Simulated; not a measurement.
# Single-point calculation of MgBr

- system: MgBr, multiplicity 2
- method: B3LYP/6-31G*, UKS

A bond length was changed on purpose from its optimised value.

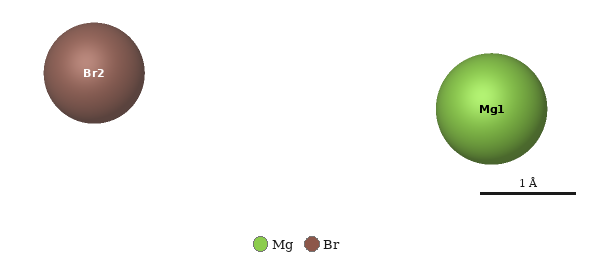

*The input geometry (ball-and-stick view, seen at a tilt; atoms are numbered from 1 in the order of the input). Sticks are drawn by distance; a stretched bond gets none, so the picture shows separate pieces.*

Key numbers

- outcome: converged
- total energy: −2773.929403 hartree
- basis functions: 50
- ⟨S²⟩: 0.759
- SCF solution under orbital rotations: stable
- HOMO (either spin): −6.34 eV
- LUMO (either spin): −5.06 eV
- hardware: 1 thread of Arm Neoverse V1, 24 GiB of memory available, shared host
- wall time: 21 s
- peak memory: 0.2 GiB

Input file
```yaml
crystal:
  periodic: [false, false, false]
  atoms:
    - {symbol: Mg, position_ang: [-2.609539, 0.844713, -1.352929]}
    - {symbol: Br, position_ang: [1.024100, -0.366500, 0.523200]}
basis:
  gaussian:
    orbitals: 6-31G_st_-spherical.json
magnetization:
  spin_polarized: true
  initial_magnetization: 1
hamiltonian:
  xc: {name: B3LYP}
accuracy: high
output: {orbitals: {seedname: orbitals}}
```

Launched with:
```bash
dft run input.yaml --threads 1 --pin off --max-ram 2610MiB --events-out events.jsonl --progress --plain --runs-dir runs
```

The program's output
```
Functional definition: B3LYP
  name "B3LYP"
  parameter a0 = 0.2
  parameter ax = 0.72
  parameter ac = 0.81
  exchange = (1 - a0 - ax)*slater_x + ax*b88_x + a0*exact_x
  correlation = (1 - ac)*vwn_rpa_c + ac*lyp_c
769 factors; integrals over basis functions are off by at most 4.8e-9 eV
mean field evaluation 1: about -75479.4553 eV, gradient 1.3e1 eV
mean field evaluation 2: about -75304.2162 eV, gradient 6.9e1 eV
mean field evaluation 4: about -75481.3224 eV, gradient 8.6e0 eV
mean field evaluation 8: about -75482.4573 eV, gradient 5.0e-1 eV
mean field evaluation 16: about -75482.4644 eV, gradient 1.3e-3 eV
mean field evaluation 32: about -75481.6774 eV, gradient 3.7e0 eV
mean field evaluation 64: about -75482.0560 eV, gradient 1.5e0 eV
mean field -75482.46436723 eV, -2773.9294016438 hartree, gradient 6.2e-8 eV, S^2 0.759209; 8 other end points of the search recorded, 0 dependent functions left out
reference -75482.46439697 eV, -2773.9294027368 hartree; 24, 23 occupied and 26, 27 virtual orbitals, 769 factors
Total energy: -75482.46439697 eV, -2773.9294027368 hartree
```
